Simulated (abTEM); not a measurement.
# Diffracted beams against thickness: MnO along [001]

MnO (space group P6₃mc, No. 186); a = 3.448 Å and c = 5.436 Å. A parallel beam of 100 keV electrons enters along [001]; the intensities behind ever thicker crystals come from a multislice simulation (abTEM) with the atoms at rest. Each diffracted beam stands for itself alone; its equivalents by symmetry are as strong.

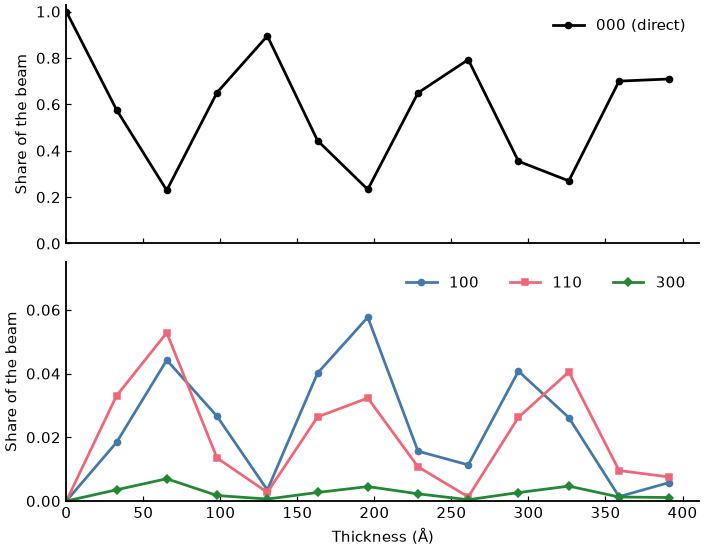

The direct beam falls to 23 % near 65 Å and is back at 89 % near 130 Å. This swing comes from repeated scattering: what leaves the direct beam returns to it further down. The strongest diffracted beam, 100, reaches 5.8 % at 196 Å. The potential includes the change by bonding. With free atoms instead, the largest difference among the thicknesses shown is on 000 at 391 Å: 53.0 instead of 70.9 %. The points lie 33 Å apart, so quicker swings would not show. Whether MnO takes this structure at room conditions isn't tested here.

The run (abTEM, diffraction pattern, MnO) took 10 s on 1 thread of Arm Neoverse N1, shared host.
